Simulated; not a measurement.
## Nudged elastic band of CH4O2Si

The run: nudged elastic band of CH4O2Si. Method and program: RKS B3LYP/def2-SVP.

It belongs to a series of runs on one base structure; here: band between the two ends. Figures and captions count atoms from 1; the log counts them from 0 in places.

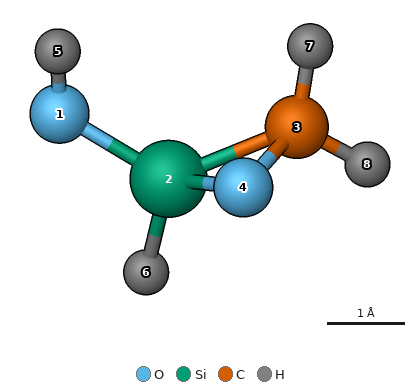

**Figure 1.** The input geometry (ball-and-stick view, seen at a tilt; atoms are numbered from 1 in the order of the input).

**Input**
```yaml
crystal:
  periodic: [false, false, false]
  atoms:
    - { symbol: O, position_ang: [-1.414282, 1.231708, -0.536273] }
    - { symbol: Si, position_ang: [0.01445, 0.71542, 0.108405] }
    - { symbol: C, position_ang: [0.510518, -1.016009, 0.365721] }
    - { symbol: O, position_ang: [1.046761, -0.236528, -0.800196] }
    - { symbol: H, position_ang: [-1.896679, 0.62906, -1.116121] }
    - { symbol: H, position_ang: [0.560392, 1.861671, 0.851547] }
    - { symbol: H, position_ang: [-0.11681, -1.864633, 0.053924] }
    - { symbol: H, position_ang: [1.295649, -1.320689, 1.073003] }
basis:
  gaussian: { orbitals: def2-SVP }
hamiltonian:
  xc: b3lyp
neb:
  order_check: false
  images: 7
  f_tol: 0.05
  max_iterations: 60
  final_atoms:
    - { symbol: O, position_ang: [-1.14085063, 1.2285733, -0.74338894] }
    - { symbol: Si, position_ang: [-0.1089922, 0.48844577, 0.32051] }
    - { symbol: C, position_ang: [-0.03617317, -1.20781379, 0.94363402] }
    - { symbol: O, position_ang: [1.12475884, -0.39790219, -0.52752459] }
    - { symbol: H, position_ang: [-1.65211314, 0.66280538, -1.3354951] }
    - { symbol: H, position_ang: [0.41975896, 1.60230652, 1.13274403] }
    - { symbol: H, position_ang: [-0.59551541, -1.92213754, 0.30757987] }
    - { symbol: H, position_ang: [1.98912576, -0.45427745, -0.09804929] }
  initial_path:
    images:
      - { positions_ang: [[-1.414282, 1.231708, -0.536273], [0.01445, 0.71542, 0.108405], [0.510518, -1.016009, 0.365721], [1.046761, -0.236528, -0.800196], [-1.896679, 0.62906, -1.116121], [0.560392, 1.861671, 0.851547], [-0.11681, -1.864633, 0.053924], [1.295649, -1.320689, 1.073003]] }
      - { positions_ang: [[-1.40753737, 1.21526357, -0.54278116], [-0.00233161, 0.71097532, 0.13604096], [0.47107985, -1.02388414, 0.43616754], [1.02703796, -0.26710684, -0.72872332], [-1.84273497, 0.65310385, -1.17659508], [0.53859204, 1.85218423, 0.87230787], [-0.14930281, -1.87090024, 0.1225254], [1.36519592, -1.26963575, 0.8810678]] }
      - { positions_ang: [[-1.40079273, 1.19881914, -0.54928933], [-0.01911322, 0.70653065, 0.16367691], [0.43164169, -1.03175928, 0.50661409], [1.00731491, -0.29768569, -0.65725065], [-1.78879095, 0.67714771, -1.23706916], [0.51679207, 1.84269746, 0.89306873], [-0.18179563, -1.87716748, 0.1911268], [1.43474285, -1.2185825, 0.6891326]] }
      - { positions_ang: [[-1.3940481, 1.18237471, -0.55579749], [-0.03589483, 0.70208597, 0.19131287], [0.39220354, -1.03963443, 0.57706063], [0.98759187, -0.32826453, -0.58577797], [-1.73484692, 0.70119156, -1.29754325], [0.49499211, 1.83321069, 0.9138296], [-0.21428844, -1.88343472, 0.2597282], [1.50428977, -1.16752925, 0.4971974]] }
      - { positions_ang: [[-1.38730346, 1.16593028, -0.56230565], [-0.05267644, 0.69764129, 0.21894883], [0.35276539, -1.04750957, 0.64750718], [0.96786883, -0.35884337, -0.5143053], [-1.68090289, 0.72523541, -1.35801733], [0.47319214, 1.82372391, 0.93459047], [-0.24678126, -1.88970195, 0.3283296], [1.57383669, -1.11647601, 0.3052622]] }
      - { positions_ang: [[-1.32569025, 1.18159104, -0.60757647], [-0.06675538, 0.64534241, 0.24433912], [0.25553075, -1.08758562, 0.72153889], [1.00709133, -0.36860808, -0.51761012], [-1.67370545, 0.7096279, -1.35238677], [0.45983385, 1.76836957, 0.98412886], [-0.3339648, -1.89781085, 0.32314217], [1.67765896, -0.95092637, 0.20443433]] }
      - { positions_ang: [[-1.26407705, 1.19725179, -0.65284729], [-0.08083432, 0.59304353, 0.26972941], [0.15829611, -1.12766168, 0.7955706], [1.04631383, -0.37837278, -0.52091495], [-1.66650802, 0.69402039, -1.34675621], [0.44647555, 1.71301522, 1.03366725], [-0.42114834, -1.90591975, 0.31795474], [1.78148123, -0.78537673, 0.10360645]] }
      - { positions_ang: [[-1.20246384, 1.21291255, -0.69811812], [-0.09491326, 0.54074465, 0.29511971], [0.06106147, -1.16773773, 0.86960231], [1.08553634, -0.38813749, -0.52421977], [-1.65931058, 0.67841289, -1.34112566], [0.43311726, 1.65766087, 1.08320564], [-0.50833187, -1.91402864, 0.3127673], [1.88530349, -0.61982709, 0.00277858]] }
      - { positions_ang: [[-1.14085063, 1.2285733, -0.74338894], [-0.1089922, 0.48844577, 0.32051], [-0.03617317, -1.20781379, 0.94363402], [1.12475884, -0.39790219, -0.52752459], [-1.65211314, 0.66280538, -1.3354951], [0.41975896, 1.60230652, 1.13274403], [-0.59551541, -1.92213754, 0.30757987], [1.98912576, -0.45427745, -0.09804929]] }
```

Hardware: 1 thread of Arm Neoverse V1, 24 GiB of memory available, shared host.

Launched with:
```bash
dft run input.yaml --threads 1 --pin off --max-ram 2048MiB --backend cpu --events-out ev --progress --plain --runs-dir out
```

**Output**
```
Engine: dft, aarch64-unknown-linux-gnu
Functional definition: B3LYP
  parameter a0 = 0.2
  parameter ax = 0.72
  parameter ac = 0.81
  exchange = (1 - a0 - ax)*slater_x + ax*b88_x + a0*exact_x
  correlation = (1 - ac)*vwn_rpa_c + ac*lyp_c
831 factors; integrals over basis functions are off by at most 2.9e-4 eV
mean field evaluation 1: about -13059.8827 eV, gradient 6.6e1 eV
mean field evaluation 2: about -13045.6478 eV, gradient 1.1e2 eV
mean field evaluation 4: about -13068.1360 eV, gradient 6.2e0 eV
mean field evaluation 8: about -13068.2124 eV, gradient 9.0e-2 eV
mean field -13068.21242616 eV, -480.2479487087 hartree, gradient 1.6e-5 eV, S^2 0.000000; 0 other end points of the search recorded, 0 dependent functions left out
the calculation of the forces begins
reference -13068.21263177 eV, -480.2479562648 hartree; 20, 20 occupied and 60, 60 virtual orbitals, 831 factors
833 factors; integrals over basis functions are off by at most 1.3e-3 eV
mean field evaluation 16: about -13058.0857 eV, gradient 6.4e1 eV
mean field evaluation 32: about -13065.7342 eV, gradient 7.3e-5 eV
mean field -13065.73423637 eV, -480.1568769138 hartree, gradient 7.3e-5 eV, S^2 0.000000; 0 other end points of the search recorded, 0 dependent functions left out
[... from here on the field's lines of each further geometry are left out, up to the last ...]
NEB iter   1: max|band force component| = 7.080e0 eV/Å  barrier→ = 3.8003 eV  barrier← = 1.3221 eV  Δτ_max = 0.1410 Å  (226 SCF iters)
NEB iter   2: max|band force component| = 4.231e0 eV/Å  barrier→ = 3.2853 eV  barrier← = 0.8071 eV  Δτ_max = 0.1475 Å  (207 SCF iters)
NEB iter   3: max|band force component| = 1.730e0 eV/Å  barrier→ = 2.9919 eV  barrier← = 0.5137 eV  Δτ_max = 0.0891 Å  (200 SCF iters)
NEB iter   4: max|band force component| = 5.917e-1 eV/Å  barrier→ = 2.9101 eV  barrier← = 0.4320 eV  Δτ_max = 0.0388 Å  (197 SCF iters)
NEB iter   5: max|band force component| = 3.274e-1 eV/Å  barrier→ = 2.8899 eV  barrier← = 0.4117 eV  CI = image 5  Δτ_max = 0.0434 Å  (185 SCF iters)
NEB iter   6: max|band force component| = 1.832e-1 eV/Å  barrier→ = 2.8963 eV  barrier← = 0.4181 eV  CI = image 5  Δτ_max = 0.0209 Å  (190 SCF iters)
NEB iter   7: max|band force component| = 6.034e-2 eV/Å  barrier→ = 2.8947 eV  barrier← = 0.4165 eV  CI = image 5  Δτ_max = 0.0257 Å  (186 SCF iters)
NEB iter   8: max|band force component| = 8.915e-2 eV/Å  barrier→ = 2.8946 eV  barrier← = 0.4164 eV  CI = image 5  Δτ_max = 0.0129 Å  (168 SCF iters)
the calculation of the forces begins
reference -13065.67839401 eV, -480.1548247450 hartree; 20, 20 occupied and 60, 60 virtual orbitals, 833 factors
833 factors; integrals over basis functions are off by at most 8.1e-4 eV
mean field evaluation 576: about -13065.3179 eV, gradient 5.0e-3 eV
mean field -13065.31788775 eV, -480.1415763842 hartree, gradient 1.0e-5 eV, S^2 0.000000; 1 other end points of the search recorded, 0 dependent functions left out
the calculation of the forces begins
reference -13065.31809234 eV, -480.1415839030 hartree; 20, 20 occupied and 60, 60 virtual orbitals, 833 factors
NEB iter   9: max|band force component| = 3.665e-2 eV/Å  barrier→ = 2.8945 eV  barrier← = 0.4163 eV  CI = image 5  Δτ_max = 0.0000 Å  (359 SCF iters)
```

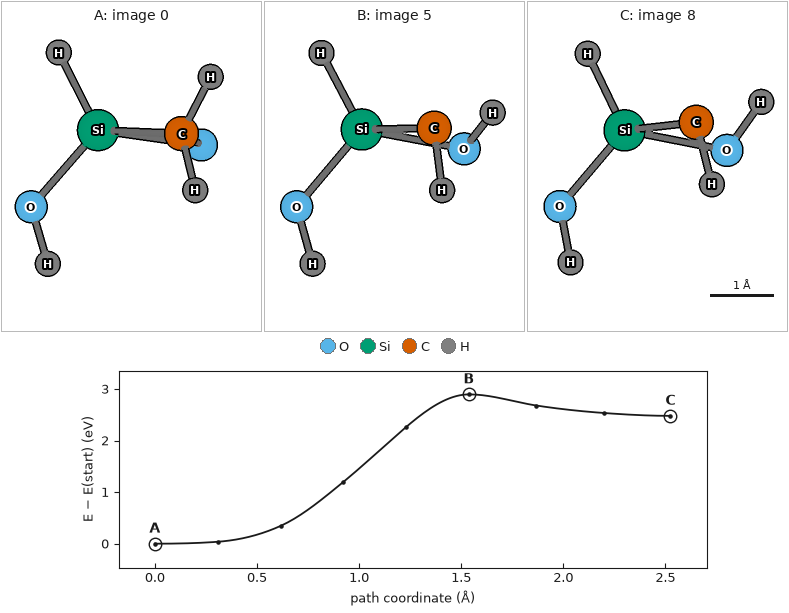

**Figure 2.** Images of the last band (counted from 0; ball-and-stick, seen at a tilt) above the energy along the path; the line is a cubic interpolation that uses the forces. The highest image is number 5, 2.895 eV above the start and 0.416 eV above the end (the climbing image); the end lies 2.478 eV above the start. The path is 2.52 Å long. The band converged in 9 iterations.

```
Total energy: -13065.31809234 eV, -480.1415839030 hartree
Atom 0 at    -1.258308     1.170383    -0.650671 Å, force    -0.006404     0.013709     0.002305 eV/Å
Atom 1 at     0.007531     0.616604     0.252440 Å, force    -0.000399    -0.012312     0.003675 eV/Å
Atom 2 at     0.246429    -1.114304     0.809305 Å, force     0.008180     0.006564    -0.001726 eV/Å
Atom 3 at     1.186218    -0.225543    -0.661145 Å, force     0.004221    -0.000638    -0.005059 eV/Å
Atom 4 at    -1.675998     0.567834    -1.278295 Å, force     0.002461    -0.008461    -0.003834 eV/Å
Atom 5 at     0.446558     1.778662     1.042175 Å, force     0.000625     0.000951     0.001402 eV/Å
Atom 6 at    -0.416852    -1.843818     0.305933 Å, force    -0.004935     0.000553    -0.000385 eV/Å
Atom 7 at     1.464421    -0.949819     0.180267 Å, force    -0.003749    -0.000364     0.003621 eV/Å
Dipole moment:    -0.356935    -0.052358    -0.094663 e Å
this run last wrote the band of iteration 9 to [file]
```

**The last band as extended XYZ (Å, eV, eV/Å)**
```
8
Properties=species:S:1:pos:R:3:forces:R:3 image=0 energy=-13068.21243
O    -1.4143    1.2317   -0.5363   -0.0045  -0.0042  -0.0071
Si    0.0144    0.7154    0.1084    0.0042  -0.0026   0.0088
C     0.5105   -1.0160    0.3657   -0.0048  -0.0084  -0.0061
O     1.0468   -0.2365   -0.8002    0.0016  -0.0024  -0.0056
H    -1.8967    0.6291   -1.1161    0.0039   0.0054   0.0055
H     0.5604    1.8617    0.8515   -0.0044   0.0083  -0.0006
H    -0.1168   -1.8646    0.0539    0.0024   0.0062   0.0023
H     1.2956   -1.3207    1.0730    0.0015  -0.0023   0.0026
8
Properties=species:S:1:pos:R:3:forces:R:3 image=1 energy=-13068.17523
O    -1.4350    1.1992   -0.5089   -0.0526   0.0165   0.0538
Si    0.0039    0.7236    0.1475   -0.0210  -0.0071  -0.0176
C     0.5112   -1.0065    0.3802    0.0583  -0.0030  -0.0683
O     0.9382   -0.2422   -0.8457    0.0095  -0.0275  -0.0059
H    -1.7549    0.6231   -1.2169   -0.0706   0.0570   0.0304
H     0.5305    1.8643    0.9158    0.0467   0.0160  -0.0861
H    -0.1826   -1.8360    0.1721    0.1004  -0.0177  -0.1291
H     1.3887   -1.3254    0.9559   -0.0707  -0.0342   0.2227
8
Properties=species:S:1:pos:R:3:forces:R:3 image=2 energy=-13067.86750
O    -1.3931    1.1822   -0.5500   -0.3102   0.1115   0.2155
Si    0.0216    0.7312    0.1662   -0.1123   0.1800  -0.0778
C     0.4632   -1.0040    0.4372    0.4741   0.1991  -0.8952
O     0.9288   -0.2148   -0.8426   -0.5276  -0.2614  -0.1817
H    -1.6957    0.5725   -1.2384    0.0090   0.1105   0.0417
H     0.4872    1.8477    0.9965    0.0914   0.1491  -0.0944
H    -0.2685   -1.8220    0.2834    0.3855   0.1150  -0.3145
H     1.4566   -1.2928    0.7476   -0.0100  -0.6037   1.3065
8
Properties=species:S:1:pos:R:3:forces:R:3 image=3 energy=-13067.01382
O    -1.3467    1.1666   -0.5803   -0.4486   0.0953   0.3249
Si    0.0382    0.7025    0.1798    0.0406   0.4576  -0.2998
C     0.3909   -1.0355    0.5713    0.5409   0.4522  -1.4589
O     1.0107   -0.1718   -0.8137   -0.9313   0.0316  -0.5470
H    -1.6959    0.5575   -1.2450    0.0748   0.0758   0.0158
H     0.4710    1.8223    1.0170    0.0425   0.1882   0.0344
H    -0.3265   -1.8409    0.3258    0.4741   0.0326  -0.1786
H     1.4584   -1.2008    0.5452    0.2070  -1.3333   2.1093
8
Properties=species:S:1:pos:R:3:forces:R:3 image=4 energy=-13065.94887
O    -1.3001    1.1620   -0.6158   -0.3443   0.0026   0.2880
Si    0.0353    0.6590    0.2089    0.2571   0.4343  -0.3960
C     0.3344   -1.0780    0.7068    0.8174   0.3033  -1.2631
O     1.1007   -0.1765   -0.7575   -0.8151   0.6501  -0.8691
H    -1.6950    0.5551   -1.2546    0.0583   0.0251  -0.0164
H     0.4659    1.8027    1.0181   -0.0078   0.1263   0.0814
H    -0.3762   -1.8435    0.3386    0.3968  -0.0431   0.0191
H     1.4351   -1.0807    0.3554   -0.3625  -1.4987   2.1561
8
Properties=species:S:1:pos:R:3:forces:R:3 image=5 energy=-13065.31789
O    -1.2583    1.1704   -0.6507   -0.0064   0.0137   0.0023
Si    0.0075    0.6166    0.2524   -0.0004  -0.0123   0.0037
C     0.2464   -1.1143    0.8093    0.0082   0.0066  -0.0017
O     1.1862   -0.2255   -0.6611    0.0042  -0.0006  -0.0051
H    -1.6760    0.5678   -1.2783    0.0025  -0.0085  -0.0038
H     0.4466    1.7787    1.0422    0.0006   0.0010   0.0014
H    -0.4169   -1.8438    0.3059   -0.0049   0.0006  -0.0004
H     1.4644   -0.9498    0.1803   -0.0037  -0.0004   0.0036
8
Properties=species:S:1:pos:R:3:forces:R:3 image=6 energy=-13065.53356
O    -1.2131    1.1851   -0.6906    0.0705   0.0231  -0.0731
Si   -0.0317    0.5700    0.2887   -0.0644  -0.0817   0.0577
C     0.1186   -1.1445    0.8978   -0.2241  -0.0409   0.1916
O     1.2042   -0.2356   -0.6147    0.0156  -0.0428   0.0501
H    -1.6582    0.5815   -1.2985   -0.0001  -0.0002  -0.0012
H     0.4188    1.7316    1.0801   -0.0109  -0.0666   0.0124
H    -0.4872   -1.8525    0.2971   -0.1399  -0.0044   0.0480
H     1.6486   -0.8356    0.0402    0.3534   0.2135  -0.2856
8
Properties=species:S:1:pos:R:3:forces:R:3 image=7 energy=-13065.67819
O    -1.1736    1.2030   -0.7212    0.0421  -0.0232  -0.0330
Si   -0.0676    0.5299    0.3108   -0.0342  -0.0094   0.0238
C     0.0236   -1.1755    0.9285   -0.0589  -0.0176   0.0268
O     1.1667   -0.2815   -0.5947   -0.0496  -0.0647   0.0277
H    -1.6428    0.6004   -1.3125   -0.0011   0.0302  -0.0083
H     0.4040    1.6697    1.1228    0.0011  -0.0467   0.0122
H    -0.5685   -1.8758    0.3051   -0.0916  -0.0134   0.0396
H     1.8582   -0.6700   -0.0389    0.1923   0.1447  -0.0888
8
Properties=species:S:1:pos:R:3:forces:R:3 image=8 energy=-13065.73424
O    -1.1409    1.2286   -0.7434    0.0021   0.0019   0.0044
Si   -0.1090    0.4884    0.3205   -0.0031   0.0115  -0.0042
C    -0.0362   -1.2078    0.9436    0.0128   0.0054   0.0232
O     1.1248   -0.3979   -0.5275   -0.0002   0.0015   0.0005
H    -1.6521    0.6628   -1.3355    0.0004  -0.0023  -0.0046
H     0.4198    1.6023    1.1327   -0.0017  -0.0021  -0.0001
H    -0.5955   -1.9221    0.3076   -0.0142  -0.0153  -0.0148
H     1.9891   -0.4543   -0.0980    0.0039  -0.0006  -0.0045
```

**Key numbers**

- outcome: converged
- highest image above the start: 2.894 eV
- highest image above the end: 0.416 eV
- wall time: 2.8 min
- peak memory: 0.15 GiB

**Remarks**

Whether the highest image is a saddle point, and of what order, was not checked.
